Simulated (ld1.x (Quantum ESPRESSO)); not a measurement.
# Pseudopotential generation, with input and output: Sn

- system: tin (Sn, Z = 50), core [Ar] 3d10, reference valence 4s2 4p6 4d10 5s2 5p0 (an ion of charge +2), valence charge 22.
- method: TM potential, PW91, scalar-relativistic, made with ld1.x (Quantum ESPRESSO) 7.5

The input:
```
 &input
   title='Sn', zed=50., rel=1, dft='PW91', iswitch=3,
   config='[Kr] 4d10 5s2 5p0',
   nld=3, rlderiv=1.65, eminld=-13.0, emaxld=5.0, deld=0.04
 /
 &inputp
   pseudotype=2, tm=.true., lloc=0,
   nlcc=.true., rcore=0.20,
   file_pseudopw='Sn.UPF', file_wfcaegen='ae.wfc', file_wfcncgen='nc.wfc', file_beta='beta', file_chi='chi'
 /
3
4P  2  1   6.00   0.00  0.35  0.35  0.0
4D  3  2  10.00   0.00  1.50  1.50  0.0
4S  1  0   2.00   0.00  1.00  1.00  0.0
 &test
   configts(1)='4s2 4p6 4d10 5s2 5p0'
 /
```

Run as:
```bash
ld1.x < Sn.in > Sn.out
```

Output:
```
     Program LD1 v.7.5
     --------------------------- All-electron run ----------------------------

     Sn
     scalar relativistic calculation

     atomic number is 50.00
     dft =PW91   lsd =0 sic =0 latt =0  beta=0.20 tr2=1.0E-14
     Exchange-correlation= PW91
                           (   1   4   2   2   0   0   0)
     mesh =1243 r(mesh) = 100.78374 a.u. xmin = -7.00 dx = 0.01250
     1 Ry =  13.60569312 eV, c = 137.03599908

     n l     nl                  e(Ry)          e(Ha)          e(eV)
     1 0     1S 1( 2.00)     -2134.0720     -1067.0360    -29035.5288
     2 0     2S 1( 2.00)      -323.2712      -161.6356     -4398.3287
     2 1     2P 1( 6.00)      -290.3559      -145.1779     -3950.4928
     3 0     3S 1( 2.00)       -63.4205       -31.7102      -862.8794
     3 1     3P 1( 6.00)       -52.6644       -26.3322      -716.5350
     4 0     4S 1( 2.00)       -11.1317        -5.5659      -151.4548
     4 1     4P 1( 6.00)        -7.8809        -3.9404      -107.2248
     3 2     3D 1(10.00)       -36.0993       -18.0496      -491.1558
     4 2     4D 1(10.00)        -3.1814        -1.5907       -43.2852
     5 0     5S 1( 2.00)        -1.9255        -0.9627       -26.1971
     5 1     5P 1( 0.00)        -1.3141        -0.6571       -17.8797

     final scf error:  9.2E-16 reached in  25 iterations

     Etot =  -12354.686383 Ry,   -6177.343191 Ha, -168094.071555 eV

     Ekin =   12899.456815 Ry,    6449.728408 Ha,  175506.050880 eV
     Encl =  -29812.911322 Ry,  -14906.455661 Ha, -405625.322554 eV
     Eh   =    4889.247337 Ry,    2444.623668 Ha,   66521.598866 eV
     Exc  =    -330.479212 Ry,    -165.239606 Ha,   -4496.398746 eV

     normalization and overlap integrals

     s(1S/1S) =  1.000000  <r> =   0.0291  <r2> =    0.0011  r(max) =   0.0188
     s(2S/2S) =  1.000000  <r> =   0.1255  <r2> =    0.0186  r(max) =   0.1054
     s(2P/2P) =  1.000000  <r> =   0.1096  <r2> =    0.0147  r(max) =   0.0853
     s(3S/3S) =  1.000000  <r> =   0.3394  <r2> =    0.1317  r(max) =   0.3090
     s(3P/3P) =  1.000000  <r> =   0.3377  <r2> =    0.1323  r(max) =   0.3013
     s(4S/4S) =  1.000000  <r> =   0.8183  <r2> =    0.7578  r(max) =   0.7412
     s(4P/4P) =  1.000000  <r> =   0.8854  <r2> =    0.8959  r(max) =   0.7890
     s(3D/3D) =  1.000000  <r> =   0.3146  <r2> =    0.1175  r(max) =   0.2498
     s(4D/4D) =  1.000000  <r> =   1.0913  <r2> =    1.4113  r(max) =   0.8829
     s(5S/5S) =  1.000000  <r> =   2.2136  <r2> =    5.5227  r(max) =   1.9406
     s(5P/5P) =  1.000000  <r> =   2.6789  <r2> =    8.1244  r(max) =   2.3117

     ------------------------ End of All-electron run ------------------------

     --------------------- Generating NC pseudopotential ---------------------

      Generating local pot.: lloc=0, matching radius rcloc =   1.0000

      Computing core charge for nlcc:

       r > 0.20 : true rho core
       r < 0.20 : rho core = a sin(br)/r    a= 279.31  b=   9.05

      Integrated core pseudo-charge :  22.43

      Wfc   4P  rcut= 0.346  Using Troullier-Martins method

      Wfc   4D  rcut= 1.511  Using Troullier-Martins method

       Warning: n=2, l=1 expected 0 nodes, found 1
       Setting wfc to zero for this iteration
       (This warning will only be printed once per wavefunction)

     ------------------- End of pseudopotential generation -------------------

     --------------------------- All-electron run ----------------------------

     Sn
     scalar relativistic calculation

     atomic number is 50.00
     dft =PW91   lsd =0 sic =0 latt =0  beta=0.20 tr2=1.0E-14
     Exchange-correlation= PW91
                           (   1   4   2   2   0   0   0)
     mesh =1243 r(mesh) = 100.78374 a.u. xmin = -7.00 dx = 0.01250
     1 Ry =  13.60569312 eV, c = 137.03599908

     n l     nl                  e(Ry)          e(Ha)          e(eV)
     1 0     1S 1( 2.00)     -2134.0720     -1067.0360    -29035.5288
     2 0     2S 1( 2.00)      -323.2712      -161.6356     -4398.3287
     2 1     2P 1( 6.00)      -290.3559      -145.1779     -3950.4928
     3 0     3S 1( 2.00)       -63.4205       -31.7102      -862.8794
     3 1     3P 1( 6.00)       -52.6644       -26.3322      -716.5350
     4 0     4S 1( 2.00)       -11.1317        -5.5659      -151.4548
     4 1     4P 1( 6.00)        -7.8809        -3.9404      -107.2248
     3 2     3D 1(10.00)       -36.0993       -18.0496      -491.1558
     4 2     4D 1(10.00)        -3.1814        -1.5907       -43.2852
     5 0     5S 1( 2.00)        -1.9255        -0.9627       -26.1971
     5 1     5P 1( 0.00)        -1.3141        -0.6571       -17.8797

     final scf error:  9.2E-16 reached in  25 iterations

     Etot =  -12354.686383 Ry,   -6177.343191 Ha, -168094.071555 eV

     Ekin =   12899.456815 Ry,    6449.728408 Ha,  175506.050880 eV
     Encl =  -29812.911322 Ry,  -14906.455661 Ha, -405625.322554 eV
     Eh   =    4889.247337 Ry,    2444.623668 Ha,   66521.598866 eV
     Exc  =    -330.479212 Ry,    -165.239606 Ha,   -4496.398746 eV

     normalization and overlap integrals

     s(1S/1S) =  1.000000  <r> =   0.0291  <r2> =    0.0011  r(max) =   0.0188
     s(2S/2S) =  1.000000  <r> =   0.1255  <r2> =    0.0186  r(max) =   0.1054
     s(2P/2P) =  1.000000  <r> =   0.1096  <r2> =    0.0147  r(max) =   0.0853
     s(3S/3S) =  1.000000  <r> =   0.3394  <r2> =    0.1317  r(max) =   0.3090
     s(3P/3P) =  1.000000  <r> =   0.3377  <r2> =    0.1323  r(max) =   0.3013
     s(4S/4S) =  1.000000  <r> =   0.8183  <r2> =    0.7578  r(max) =   0.7412
     s(4P/4P) =  1.000000  <r> =   0.8854  <r2> =    0.8959  r(max) =   0.7890
     s(3D/3D) =  1.000000  <r> =   0.3146  <r2> =    0.1175  r(max) =   0.2498
     s(4D/4D) =  1.000000  <r> =   1.0913  <r2> =    1.4113  r(max) =   0.8829
     s(5S/5S) =  1.000000  <r> =   2.2136  <r2> =    5.5227  r(max) =   1.9406
     s(5P/5P) =  1.000000  <r> =   2.6789  <r2> =    8.1244  r(max) =   2.3117

     ------------------------ End of All-electron run ------------------------

     Computing logarithmic derivative in   1.65988

       Warning: n=2, l=0 expected 1 nodes, found 0
       Setting wfc to zero for this iteration
       (This warning will only be printed once per wavefunction)

       Warning: n=1, l=0 expected 0 nodes, found 1
       Setting wfc to zero for this iteration
       (This warning will only be printed once per wavefunction)

       Warning: n=3, l=2 expected 0 nodes, found 1
       Setting wfc to zero for this iteration
       (This warning will only be printed once per wavefunction)

 %%%%%%%%%%%%%%%%%%%%%%%%%%%%%%%%%%%%%%%%%%%%%%%%%%%%%%%%%%%%%%%%%%%%%%%%%%%%%%
     Error in routine run_pseudo (1):
     Errors in PS-KS equation
 %%%%%%%%%%%%%%%%%%%%%%%%%%%%%%%%%%%%%%%%%%%%%%%%%%%%%%%%%%%%%%%%%%%%%%%%%%%%%%

     stopping ...
```

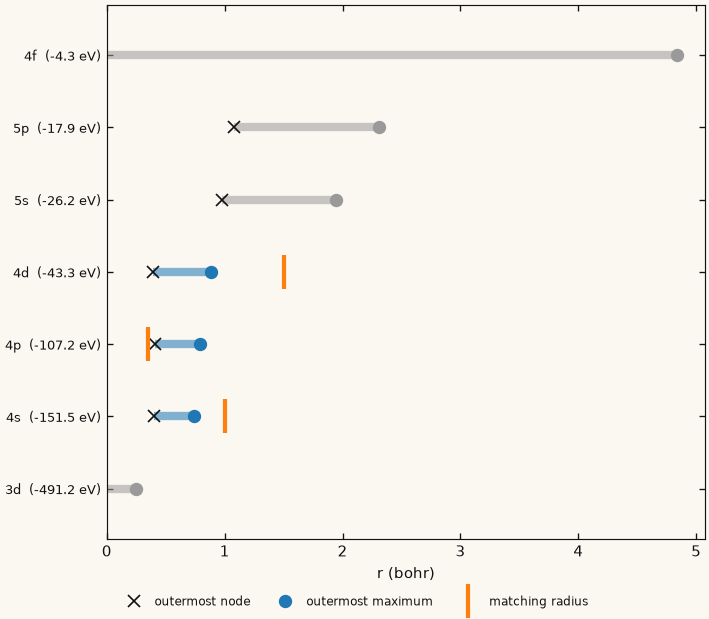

Figure 1. Outer shells of the all-electron reference atom: each bar runs from the outermost node (or the nucleus) to the outermost maximum of u(r); the tick is the radius chosen for the pseudo-wave. Shells without a tick have no pseudo-wave of their own. Levels, nodes and maxima are from ld1.x, scalar-relativistic.

- Radii against the shells: 4s: 1.00 bohr, outside the maximum; 4p: 0.35 bohr, inside the outermost node; 4d: 1.50 bohr, outside the maximum.

What the run reported:

| quantity | value |
| --- | --- |
| outcome | ended with an error |
| hardware | 1 CPU thread, shared host |
| wall time | 1 s |

What went wrong:

The generator stopped with the message “run_pseudo: Errors in PS-KS equation”. In words: the pseudo-atom solver did not find the valence states with the expected number of nodes, which is the usual sign of a ghost state. The 4p radius (0.350 bohr) lies inside the outermost all-electron node (0.406 bohr).
